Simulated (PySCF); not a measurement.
## Geometry relaxation, with input and output: C₆H₈Al (charge −1)

C₆H₈Al, charge −1, SMILES [AlH3-][c]1ccccc1, computed with PBE0-D3(BJ)/ma-def2-SVP geometry optimisation, gas phase (PySCF 2.14.0).

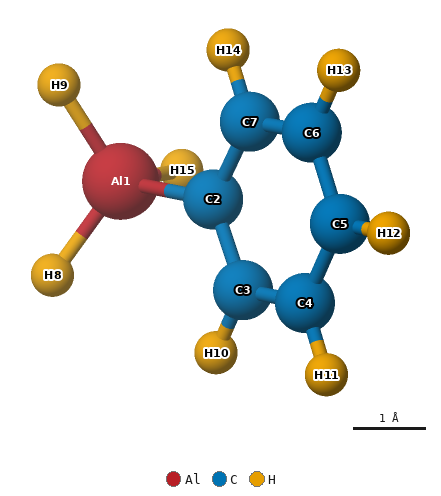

The input geometry (ball-and-stick view, seen at a tilt; atoms are numbered from 1 in the order of the input). Sticks mark near contacts.

The input:
```
{"job": {"xc": "PBE0", "basis": "ma-def2-SVP", "d3": "d3bj", "grid": 1, "kind": "geom"}, "charge": -1, "multiplicity": 1}
Al     2.778696    -0.362331    -0.334645
C      0.742584    -0.124494    -0.161570
C      0.086977     1.046956    -0.553994
C     -1.281544     1.217994    -0.434817
C     -2.060163     0.201303     0.093815
C     -1.451559    -0.974721     0.500838
C     -0.081302    -1.121192     0.371076
H      3.454748     1.099989    -0.213573
H      3.260971    -1.340507     0.857807
H      0.687999     1.852151    -0.966522
H     -1.752316     2.144787    -0.751536
H     -3.134100     0.325426     0.189691
H     -2.056013    -1.774287     0.920382
H      0.385861    -2.045952     0.696111
H      3.122491    -1.021988    -1.770897
```

The first line tells a small driver script what to run in PySCF; the rest is the geometry in Å.

Hardware: 1 CPU thread, shared host.

Launch command:
```bash
OMP_NUM_THREADS=1 python <driver script> task.json out
```

The program's output:
```
step   0  E = -475.28659527  max force = 0.010894
step   1  E = -475.28828555  max force = 0.002534
step   2  E = -475.28838005  max force = 0.001212
step   3  E = -475.28836856  max force = 0.000924
step   4  E = -475.28840602  max force = 0.000164
step   5  E = -475.28840649  max force = 0.000070
optimisation converged
```

Trajectory as extended XYZ (Å, eV, eV/Å), 6 frames, from step=0 to step=5:
```
15
Properties=species:S:1:pos:R:3:forces:R:3 step=0 energy=-12933.20701
Al    2.7787   -0.3623   -0.3347   -0.4341   0.0511   0.0346
C     0.7426   -0.1245   -0.1616    0.5602  -0.0535  -0.0158
C     0.0870    1.0470   -0.5540    0.3852   0.0589  -0.0971
C    -1.2815    1.2180   -0.4348   -0.2185   0.1999  -0.0657
C    -2.0602    0.2013    0.0938   -0.3030   0.0414   0.0284
C    -1.4516   -0.9747    0.5008   -0.2435  -0.1506   0.0812
C    -0.0813   -1.1212    0.3711    0.3639  -0.1627  -0.0056
H     3.4548    1.1000   -0.2136    0.1340   0.3155   0.0110
H     3.2610   -1.3405    0.8578    0.0890  -0.2169   0.2431
H     0.6880    1.8521   -0.9665    0.1394   0.3585  -0.1511
H    -1.7523    2.1448   -0.7515   -0.1135   0.2927  -0.1072
H    -3.1341    0.3254    0.1897   -0.3453   0.0442   0.0385
H    -2.0560   -1.7743    0.9204   -0.1567  -0.2640   0.1309
H     0.3859   -2.0459    0.6961    0.0858  -0.3828   0.1662
H     3.1225   -1.0220   -1.7709    0.0572  -0.1317  -0.2916
15
Properties=species:S:1:pos:R:3:forces:R:3 step=1 energy=-12933.25301
Al    2.7698   -0.3629   -0.3618    0.1257  -0.0188   0.0277
C     0.7585   -0.1233   -0.1362    0.0070  -0.0144  -0.0818
C     0.1012    1.0547   -0.5392    0.0019   0.0523   0.0162
C    -1.2817    1.2256   -0.4271    0.0004   0.0427  -0.0164
C    -2.0713    0.2039    0.1021   -0.0479   0.0047  -0.0012
C    -1.4571   -0.9799    0.5133   -0.0056  -0.0435   0.0196
C    -0.0726   -1.1295    0.3919    0.0132  -0.0234   0.0462
H     3.4708    1.1366   -0.2603   -0.0554  -0.1303  -0.0106
H     3.2924   -1.3789    0.8398   -0.0284   0.0826  -0.1052
H     0.6959    1.8801   -0.9510   -0.0062  -0.0189   0.0009
H    -1.7482    2.1628   -0.7521    0.0073  -0.0093   0.0032
H    -3.1551    0.3300    0.1961    0.0109  -0.0015  -0.0023
H    -2.0628   -1.7910    0.9338    0.0081   0.0087  -0.0046
H     0.3805   -2.0690    0.7328    0.0008   0.0134  -0.0141
H     3.0797   -1.0338   -1.8464   -0.0319   0.0556   0.1223
15
Properties=species:S:1:pos:R:3:forces:R:3 step=2 energy=-12933.25558
Al    2.7719   -0.3810   -0.3401    0.0111   0.0314  -0.0271
C     0.7584   -0.1163   -0.1566   -0.0177  -0.0162   0.0623
C     0.1001    1.0652   -0.5508   -0.0002  -0.0121  -0.0194
C    -1.2833    1.2354   -0.4343    0.0115   0.0003   0.0012
C    -2.0721    0.2116    0.0954    0.0036  -0.0016  -0.0004
C    -1.4557   -0.9730    0.5050    0.0052   0.0006   0.0014
C    -0.0707   -1.1215    0.3791   -0.0331  -0.0069  -0.0171
H     3.4834    1.0981   -0.2303    0.0092   0.0006  -0.0030
H     3.2676   -1.3914    0.8599   -0.0145   0.0016  -0.0008
H     0.6923    1.8909   -0.9651    0.0007  -0.0150   0.0108
H    -1.7504    2.1734   -0.7560    0.0053  -0.0126   0.0049
H    -3.1558    0.3372    0.1918    0.0150  -0.0012  -0.0008
H    -2.0596   -1.7845    0.9276    0.0071   0.0111  -0.0057
H     0.3848   -2.0615    0.7161   -0.0079   0.0207  -0.0036
H     3.0894   -1.0559   -1.8070    0.0048  -0.0007  -0.0027
15
Properties=species:S:1:pos:R:3:forces:R:3 step=3 energy=-12933.25527
Al    2.7739   -0.3541   -0.3613   -0.0416  -0.0424   0.0203
C     0.7573   -0.1343   -0.1415   -0.0003   0.0475  -0.0160
C     0.1035    1.0486   -0.5390   -0.0245  -0.0058   0.0041
C    -1.2790    1.2244   -0.4254   -0.0021  -0.0104   0.0047
C    -2.0721    0.2033    0.1031    0.0122   0.0006  -0.0004
C    -1.4607   -0.9833    0.5141    0.0066   0.0097  -0.0045
C    -0.0764   -1.1371    0.3910    0.0177   0.0103  -0.0092
H     3.4617    1.1325   -0.2600    0.0023   0.0414   0.0056
H     3.3002   -1.3572    0.8256    0.0266  -0.0322   0.0336
H     0.7017    1.8705   -0.9512   -0.0057   0.0023   0.0002
H    -1.7424    2.1633   -0.7482   -0.0006   0.0019  -0.0003
H    -3.1551    0.3324    0.1974   -0.0015   0.0006   0.0002
H    -2.0680   -1.7923    0.9351   -0.0022  -0.0008   0.0006
H     0.3745   -2.0781    0.7290    0.0064  -0.0041   0.0007
H     3.0817   -1.0126   -1.8336    0.0067  -0.0186  -0.0394
15
Properties=species:S:1:pos:R:3:forces:R:3 step=4 energy=-12933.25629
Al    2.7724   -0.3669   -0.3571   -0.0050  -0.0021   0.0033
C     0.7580   -0.1234   -0.1455   -0.0009   0.0027  -0.0084
C     0.1005    1.0575   -0.5418    0.0036   0.0009   0.0022
C    -1.2822    1.2292   -0.4261   -0.0010  -0.0005   0.0002
C    -2.0717    0.2060    0.1027    0.0003   0.0003   0.0007
C    -1.4568   -0.9790    0.5120   -0.0007   0.0005  -0.0003
C    -0.0724   -1.1287    0.3869    0.0046  -0.0013   0.0023
H     3.4720    1.1181   -0.2539    0.0012   0.0029   0.0011
H     3.2877   -1.3763    0.8347    0.0024  -0.0028   0.0019
H     0.6951    1.8817   -0.9543    0.0004   0.0024  -0.0015
H    -1.7485    2.1670   -0.7480   -0.0006   0.0024  -0.0006
H    -3.1549    0.3322    0.1985   -0.0024   0.0006   0.0003
H    -2.0614   -1.7899    0.9333   -0.0013  -0.0016   0.0007
H     0.3822   -2.0684    0.7238    0.0008  -0.0027   0.0002
H     3.0806   -1.0328   -1.8301   -0.0014  -0.0017  -0.0021
15
Properties=species:S:1:pos:R:3:forces:R:3 step=5 energy=-12933.25630
Al    2.7717   -0.3708   -0.3575    0.0006   0.0002  -0.0008
C     0.7579   -0.1231   -0.1475   -0.0001   0.0017   0.0036
C     0.1013    1.0589   -0.5419   -0.0010  -0.0014  -0.0019
C    -1.2813    1.2316   -0.4249    0.0009   0.0007   0.0004
C    -2.0712    0.2087    0.1040   -0.0002   0.0006   0.0000
C    -1.4570   -0.9772    0.5120    0.0000   0.0002   0.0004
C    -0.0727   -1.1280    0.3855   -0.0007  -0.0007  -0.0023
H     3.4749    1.1128   -0.2531    0.0001  -0.0007  -0.0001
H     3.2848   -1.3819    0.8344   -0.0004  -0.0004  -0.0006
H     0.6961    1.8830   -0.9546    0.0001  -0.0005   0.0008
H    -1.7471    2.1702   -0.7457    0.0005  -0.0004   0.0005
H    -3.1543    0.3358    0.2006    0.0006   0.0004   0.0003
H    -2.0620   -1.7878    0.9333   -0.0001   0.0003  -0.0002
H     0.3814   -2.0684    0.7213   -0.0003   0.0002   0.0000
H     3.0782   -1.0376   -1.8308    0.0002  -0.0001   0.0000
```

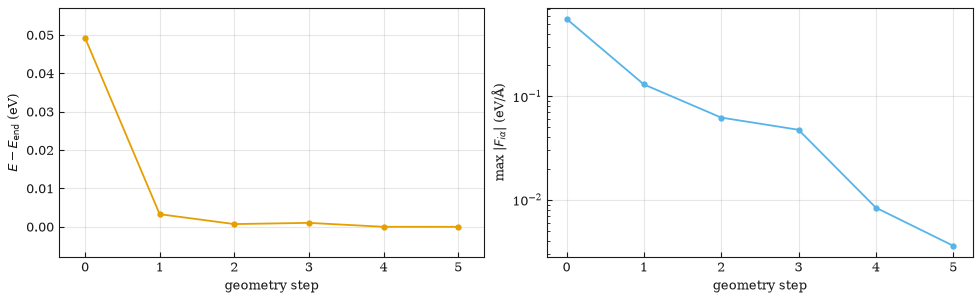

Progress of the relaxation, step by step (steps are counted from 0).

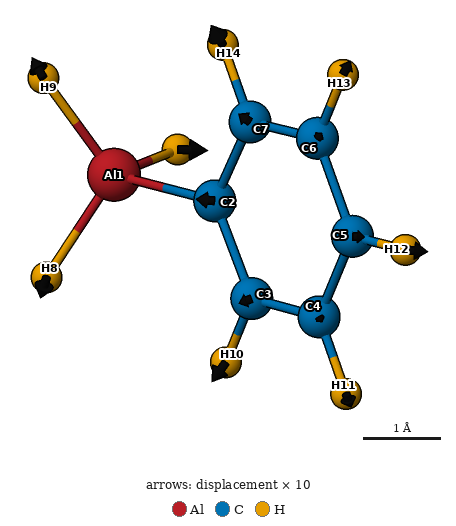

The starting structure with the displacements as black arrows, magnified 10 times (ball-and-stick view, seen at a tilt). The two geometries are laid on each other by the best rigid fit. The energy falls by 0.049 eV in 5 geometry steps. Largest force component: 0.56 eV/Å at the start, 0.0036 eV/Å at the end. The largest move after the best rigid fit is that of H15, 0.041 Å. Largest moves by element: H 0.041 Å, C 0.026 Å, Al 0.004 Å. Distances before and after: Al1–H15 1.617 → 1.646 Å, Al1–C2 2.057 → 2.040 Å, C3–C4 1.384 → 1.398 Å, C4–C5 1.385 → 1.396 Å. (Atoms are counted from 1 in the order of the input.)

Results in brief:

- outcome: converged
- total energy: −475.288406 hartree
- point group: Cs
- wall time: 62 s
- peak memory: 0.67 GiB

Hardware used: one thread of Arm Neoverse V1. The machine was shared with other jobs.
